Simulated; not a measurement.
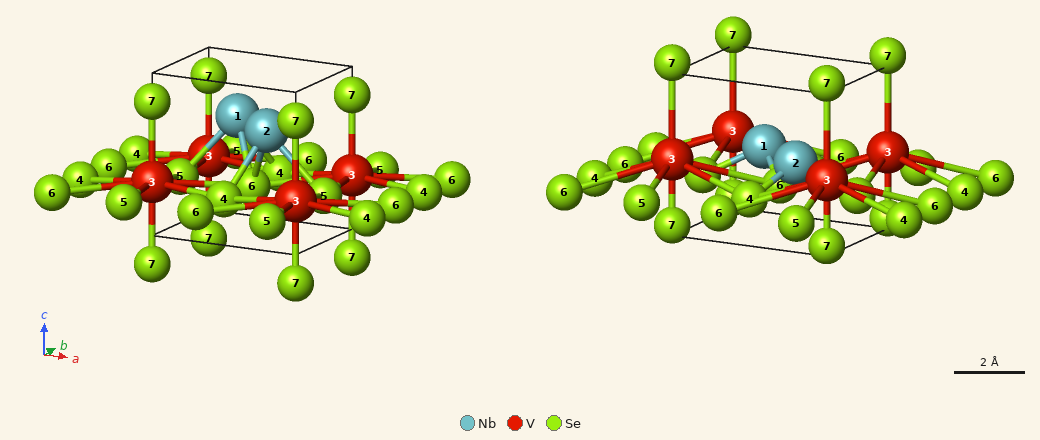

Two geometries of crystalline Nb2VSe4 (a generated structure, set up in P6mm) (coarse preliminary run), drawn at one scale. One is the start of a relaxation, the other its converged end. The picture is a ball-and-stick view of the cell of the calculation, seen slightly off an axis.

All numbers below come from an electronic-structure code, DFT PBE, scalar-relativistic, plane waves, PAW. Settings: plane-wave cutoff 420 eV; k-point mesh 3 × 3 × 4; occupations gaussian; smearing width 0.1 eV; collinear spin; cell and atoms relaxed; force threshold 0.04 eV/Å; at most 70 steps.

> Which one is relaxed?

The left one is the relaxed one. Se7 moves most relative to the cell: 1.14 Å along −c. By element the largest moves are Se 1.14 Å, Nb 0.92 Å, V 0.66 Å. The drawn cell changes as follows: a = b 6.430 → 5.964 Å (−7.3 %), c 4.739 → 4.743 Å (+0.1 %); the volume changes by −13.9 %. Near-neighbour distances that change, for instance: V3–Se7 1.921 → 2.400 Å, V3–Se7 (another image) 2.818 → 2.343 Å, Nb1–Se4 2.061 → 2.520 Å, V3–Se4 3.328 → 2.990 Å. Bond angles that change, for instance: Nb1–Se6–Nb2 128.5° → 86.2°, Se4–Nb2–Se5 102.5° → 72.6°, V3–Se6–V3 150.0° → 171.5°. The space group stays P6mm (No. 183). After 8 accepted moves (9 points after the start) the energy has fallen by 12.827 eV per cell of the calculation. Largest force component: 13 eV/Å at the start, 0.013 eV/Å at the end. Pressure: 44.99 GPa at the start and −0.01 GPa at the end. At 1 point the geometry stayed and the basis and grid were re-selected for the new cell (energy shift of 2.4 meV per cell of the calculation at most each time). The run may lie on a higher electronic state than the lowest, so the end point isn't shown to be the ground-state structure.

The PBE cell relaxation behind this (7 atoms in its input) took 3 min of wall time on one thread of Intel Xeon 6975P-C (Granite Rapids), with a peak memory of 0.58 GiB. Command: `dft run input.yaml --threads 1 --pin off --max-ram 2560MiB --backend cpu --events-out ev --progress --plain --runs-dir out`. The host was shared with other jobs. The program was a development build.
